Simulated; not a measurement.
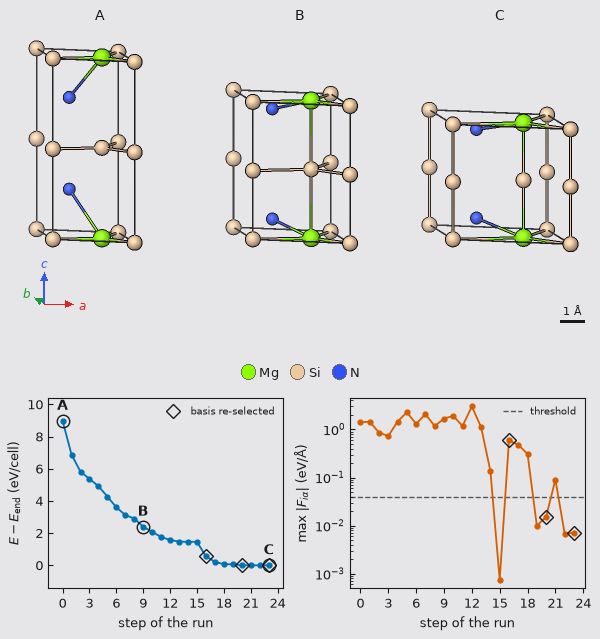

Frames of a relaxation of crystalline MgSi₃N₂ (a generated structure, set up in P-6m2) (coarse preliminary run), marked on the history of the run. The picture is a ball-and-stick view of the cell of the calculation, seen slightly off an axis.

Level of theory: DFT PBE, scalar-relativistic, plane waves, PAW. (plane-wave cutoff 420 eV; k-point mesh 6 × 6 × 2; occupations gaussian; smearing width 0.1 eV; collinear spin; cell and atoms relaxed; force threshold 0.04 eV/Å; at most 70 steps)

### What happens along the run?

Over 20 accepted moves (23 points after the start) the energy falls by 8.981 eV per cell of the calculation. Largest force component: 1.4 eV/Å at the start, 0.0071 eV/Å at the end. The pressure goes from 17.62 to 0.00 GPa. At 3 points the geometry stayed and the basis and grid were re-selected for the new cell (energy shift of 0.909 eV per cell of the calculation at most each time). The largest moves relative to the cell, 0.64 Å, are those of N atoms. Si and Mg stay in place. Cell: a = b 3.652 → 5.258 Å (+44.0 %), c 7.690 → 4.888 Å (−36.4 %). Volume +31.7 %. Near-neighbour distances that change, for instance: N–N 3.787 → 1.118 Å, Si–Si 3.845 → 2.444 Å, Mg–Si 3.845 → 2.444 Å, Mg–Si 2.108 → 3.035 Å. New near contacts form: Mg–Si (3.85 → 2.44 Å), N–N (3.79 → 1.12 Å), Si–Si (3.85 → 2.44 Å). Near contacts open: Si–Si (2.11 → 3.04 Å). The space group stays P-6m2 (No. 187). The program noted that the starting moments weren't kept. The run may lie on a higher electronic state than the lowest, so the end point isn't shown to be the ground-state structure. Energy changes below include the shifts from bases selected anew. From step 0 to 9: N atoms move most (0.86 Å), volume +7.4 %, energy −6.580 eV per cell of the calculation. From step 9 to 23: N atoms move most (0.07 Å), volume +22.7 %, energy −2.402 eV per cell of the calculation.

```
step  E − E(0), meV/atom  largest force component, eV/Å  pressure, GPa  volume, Å³/atom                      note
   0                0.00                         1.4149          17.62           14.802                          
   1             -350.17                         1.4397           5.98           15.226                          
   2             -527.27                         0.8558           1.89           15.067                          
   3             -600.41                         0.7257           1.35           14.656                          
   4             -676.90                         1.4572           0.11           14.768                          
   5             -784.28                         2.2620          -0.43           14.873                          
   6             -895.88                         1.3034           0.01           14.901                          
   7             -975.58                         2.0778          13.38           14.557                          
   8            -1012.10                         1.1688           5.87           15.003                          
   9            -1096.66                         1.6776           6.07           15.894                          
  10            -1149.55                         1.9044           1.81           16.499                          
  11            -1203.43                         1.1733           0.85           15.870                          
  12            -1233.89                         2.9988           7.20           15.327                          
  13            -1251.39                         1.1081           0.06           16.035                          
  14            -1252.98                         0.1361           0.01           16.198                          
  15            -1252.99                         0.0008           0.01           16.219                          
  16            -1404.49                         0.5911           6.03           16.219  same geometry, new basis
  17            -1460.35                         0.4797           3.24           17.392                          
  18            -1484.46                         0.3079           1.56           18.561                          
  19            -1485.90                         0.0100           0.02           19.210                          
  20            -1496.41                         0.0153           0.40           19.210  same geometry, new basis
  21            -1496.65                         0.0908           0.15           19.437                          
  22            -1496.60                         0.0068           0.00           19.500                          
  23            -1496.92                         0.0071           0.00           19.500  same geometry, new basis
```

Limits of the set-up: the k-point mesh may be coarse for a cell with partly filled bands.

The PBE cell relaxation behind this (6 atoms in its input) took 5.2 min (wall time) on one thread of AMD EPYC (Zen 3), with a peak memory of 0.4 GiB. Command: `dft run input.yaml --threads 1 --pin off --max-ram 2560MiB --backend cpu --events-out ev --progress --plain --runs-dir out`. The host was shared, and the program was a development build.
